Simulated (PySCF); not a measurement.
## C4H2F2O2: a changed input and its effect

System: C4H2F2O2, SMILES O=C1C=CC(F)(F)O1.
Method of the first run: GIAO PBE0/def2-TZVP NMR shielding, non-relativistic, gas phase (PySCF 2.14.0).

The geometry comes from this level: GFN2-xTB. Text and figures count atoms from 1; the logs count them from 0 in places.

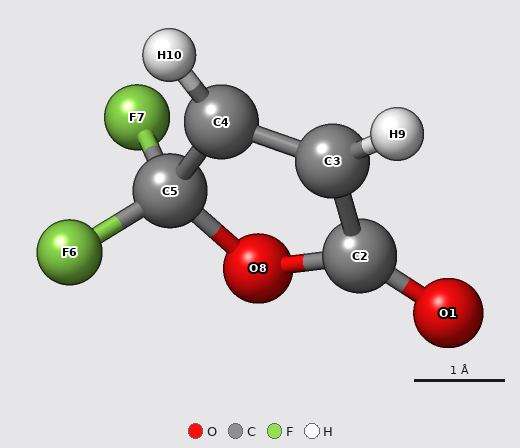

**Figure 1.** The structure (ball-and-stick view, seen at a tilt; atoms are numbered from 1 in the order of the input). Bond lengths as drawn: C–C 1.32 to 1.52 Å, C–F 1.35 Å, C–H 1.07 Å and C–O 1.18 to 1.38 Å.

**Input, the first run**
```
{"job": {"kind": "nmr", "xc": "PBE0", "basis": "def2-TZVP", "pop": false}, "charge": 0, "multiplicity": 1}
O      2.319441    -1.109809     0.231793
C      1.249305    -0.612821     0.128221
C      0.874283     0.796632    -0.186470
C     -0.446343     0.889340    -0.198529
C     -1.003936    -0.484778     0.113311
F     -1.783159    -0.483308     1.215631
F     -1.791101    -0.954153    -0.878222
O      0.073459    -1.313868     0.295288
H      1.612847     1.554505    -0.361983
H     -1.095913     1.722914    -0.381568
```

The first line tells a small driver script what to run in PySCF; the rest is the geometry in Å.

Launched with:
```bash
OMP_NUM_THREADS=1 python <driver script> task.json out
```

Hardware: 1 CPU thread, shared host.

**Output (the first run)**
```
coarse grid: 9928 points
cycle   1  E = -503.2043632385  dE =  1.750e+00  |g| = 1.167e+00  |ddm| = 3.043e+00
cycle   2  E = -502.5929547363  dE =  6.114e-01  |g| = 2.190e+00  |ddm| = 2.451e+00
cycle   3  E = -503.4211421862  dE = -8.282e-01  |g| = 3.371e-01  |ddm| = 1.975e+00
cycle   4  E = -503.4411257911  dE = -1.998e-02  |g| = 1.045e-01  |ddm| = 3.042e-01
cycle   5  E = -503.4427307765  dE = -1.605e-03  |g| = 2.942e-02  |ddm| = 8.390e-02
cycle   6  E = -503.4429108225  dE = -1.800e-04  |g| = 7.528e-03  |ddm| = 2.395e-02
cycle   7  E = -503.4429203515  dE = -9.529e-06  |g| = 2.755e-03  |ddm| = 6.477e-03
final grid: 101200 points
cycle   8  E = -503.4449928514  dE = -6.022e-05  |g| = 1.463e-02  |ddm| = 5.785e-02
cycle   9  E = -503.4449112433  dE =  8.161e-05  |g| = 2.585e-02  |ddm| = 2.763e-02
cycle  10  E = -503.4450276849  dE = -1.164e-04  |g| = 2.657e-03  |ddm| = 1.928e-02
cycle  11  E = -503.4450288643  dE = -1.179e-06  |g| = 5.694e-04  |ddm| = 2.172e-03
cycle  12  E = -503.4450289197  dE = -5.539e-08  |g| = 7.948e-05  |ddm| = 4.989e-04
cycle  13  E = -503.4450289207  dE = -9.857e-10  |g| = 4.203e-05  |ddm| = 7.857e-05
cycle  14  E = -503.4450289209  dE = -2.741e-10  |g| = 7.951e-06  |ddm| = 2.278e-05
converged SCF energy = -503.4450289209

GIAO shielding tensors (ppm)
atom      isotropic    diamagn.    paramagn.     s11        s22        s33       span
  0 O     -113.727     393.222    -506.949   -406.159   -227.747    292.725    698.885
  1 C       19.322     247.853    -228.531    -78.401     46.446     89.921    168.322
  2 C       54.613     260.426    -205.813    -59.168     78.197    144.810    203.977
  3 C       35.106     261.069    -225.962    -90.556     47.644    148.232    238.788
  4 C       53.234     242.164    -188.929     45.475     56.403     57.825     12.350
  5 F      270.184     467.130    -196.946    172.481    293.744    344.326    171.844
  6 F      269.925     467.136    -197.211    171.857    293.375    344.542    172.685
  7 O       74.049     392.042    -317.992    -56.833    108.658    170.323    227.157
  8 H       25.564      30.996      -5.432     23.695     24.741     28.256      4.561
  9 H       24.499      30.747      -6.249     21.615     24.866     27.015      5.400
```

For the second run the input was changed thus:
```diff
-"xc": "PBE0"
-"basis": "def2-TZVP"
+"xc": "LC-wPBE"
+"basis": "pcSseg-1"
+"scf": {"conv": 1e-06}
```

Predict how the results change.

The total energies belong to different models, so their difference says nothing on which is more stable or more accurate. The HOMO goes from −9.04 to −11.93 eV. The LUMO goes from −2.45 to −0.23 eV. The dipole moment goes from 3.86 to 3.99 D. Of all shieldings, the largest change is that of O8, by +14.0 ppm. The functional changes from PBE0 to LC-wPBE. The SCF takes 9 iterations against 14. The basis functions go from 260 to 146.

**Output (the second run)**
```
final grid: 101200 points
cycle   1  E = -503.0859409451  dE =  2.100e+00  |g| = 1.312e+00  |ddm| = 2.957e+00
cycle   2  E = -502.9426206352  dE =  1.433e-01  |g| = 1.707e+00  |ddm| = 1.665e+00
cycle   3  E = -503.4065066443  dE = -4.639e-01  |g| = 1.660e-01  |ddm| = 1.016e+00
cycle   4  E = -503.4103896167  dE = -3.883e-03  |g| = 8.394e-02  |ddm| = 1.255e-01
cycle   5  E = -503.4115942544  dE = -1.205e-03  |g| = 1.258e-02  |ddm| = 5.865e-02
cycle   6  E = -503.4116456714  dE = -5.142e-05  |g| = 4.536e-03  |ddm| = 1.852e-02
cycle   7  E = -503.4116540462  dE = -8.375e-06  |g| = 1.601e-03  |ddm| = 6.387e-03
cycle   8  E = -503.4116551714  dE = -1.125e-06  |g| = 7.298e-04  |ddm| = 3.045e-03
cycle   9  E = -503.4116553259  dE = -1.545e-07  |g| = 2.307e-04  |ddm| = 8.021e-04
converged SCF energy = -503.4116553259

GIAO shielding tensors (ppm)
atom      isotropic    diamagn.    paramagn.     s11        s22        s33       span
  0 O     -125.219     397.351    -522.570   -434.554   -244.332    303.230    737.784
  1 C       18.182     247.697    -229.515    -86.528     46.369     94.705    181.233
  2 C       51.022     256.106    -205.084    -72.909     80.568    145.407    218.315
  3 C       32.237     256.468    -224.231   -102.340     51.337    147.715    250.055
  4 C       56.228     241.276    -185.048     47.990     59.291     61.402     13.412
  5 F      277.836     471.536    -193.699    183.253    304.007    346.249    162.997
  6 F      277.575     471.551    -193.977    182.639    303.663    346.423    163.784
  7 O       88.097     402.229    -314.133    -40.385    127.560    177.115    217.500
  8 H       25.342      30.442      -5.100     23.547     24.082     28.397      4.851
  9 H       24.354      30.183      -5.829     22.276     24.238     26.547      4.270
```

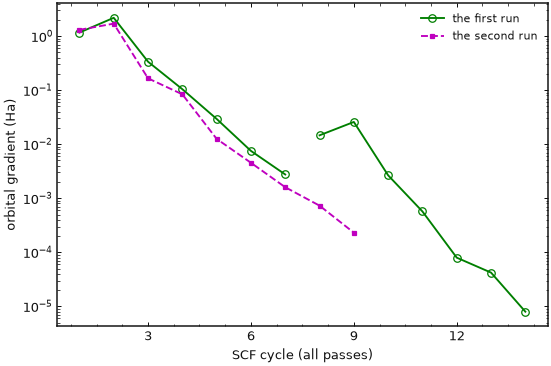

**Figure 2.** Convergence of the two runs: orbital gradient against the SCF cycle. A break in a curve parts two SCF passes (coarse and final grid). The first run takes 14 cycles in all, and the second run takes 9.

**The two runs side by side**

```csv
quantity,the first run,the second run
outcome,converged,converged
total energy (hartree),−503.445029,−503.411655
HOMO (eV),−9.04,−11.93
LUMO (eV),−2.45,−0.23
dipole moment (D),3.86,3.99
shielding of O1 (ppm),−113.7,−125.2
shielding of C3 (ppm),54.6,51.0
shielding of C4 (ppm),35.1,32.2
shielding of C5 (ppm),53.2,56.2
shielding of F6 (ppm),270.2,277.8
shielding of F7 (ppm),269.9,277.6
shielding of O8 (ppm),74.0,88.1
SCF iterations,14,9
basis functions,260,146
wall time (shared host),24 s,15 s
```

Hardware used for the timed runs behind this: one thread of Arm Neoverse V2. The machines were shared with other jobs.
